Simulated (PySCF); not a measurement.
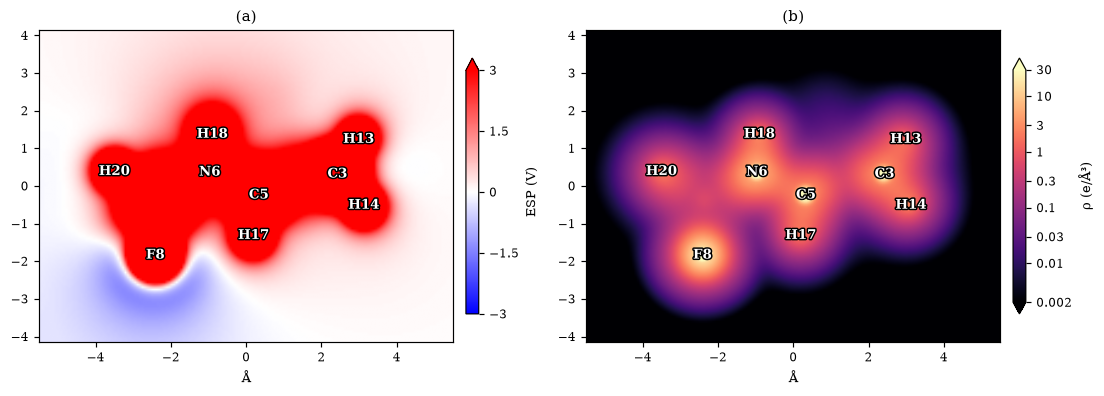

Figure. C5H12FNSi. (a) electrostatic potential; (b) electron density on the plane of atoms C5, N6 and H18.

Geometry: GFN2-xTB.

Level of theory: PBE0/pcSseg-1, SCF density, gas phase, non-relativistic in PySCF.

```xyz
20

C    -1.2995   -1.3581   -0.0864
C    -1.0188    0.0748    0.3322
C    -1.7733    1.1273   -0.5019
C    -0.4737    1.4711   -1.2445
C     0.3189    0.6650   -0.2008
N     1.3292   -0.2205   -0.7025
Si    2.6181   -0.8510    0.2286
F     3.2602    0.4186    0.9784
H    -0.5804   -2.0368    0.3686
H    -2.2989   -1.6493    0.2315
H    -1.2441   -1.4651   -1.1679
H    -1.1441    0.1671    1.4128
H    -2.5836    0.7393   -1.1161
H    -2.1489    1.9544    0.0963
H    -0.4174    1.0209   -2.2342
H    -0.2242    2.5262   -1.3241
H     0.7888    1.3097    0.5426
H     0.9941   -0.7709   -1.4781
H     2.2901   -1.7436    1.3382
H     3.6023   -1.3683   -0.7048
```

### What do the fields say about this system?

- The section cuts through C, N, F and H sites.
- C–N (1.43 Å): ρ at the midpoint is about 2 e/Å³.
- N–H (1.01 Å): the density is about 2.8 e/Å³ at the midpoint.
- C–H (1.09 Å): ρ is about 2 e/Å³ halfway.
- Outside the dense part of the molecule the potential is most negative (−1.4 V) near F8.

Time and hardware: the PBE0/pcSseg-1 NMR shielding run behind this (20 atoms in its input) took 85 s of wall time on one thread of Arm Neoverse N1, with a peak memory of 0.92 GiB. The host was shared with other jobs, which can slow a run.
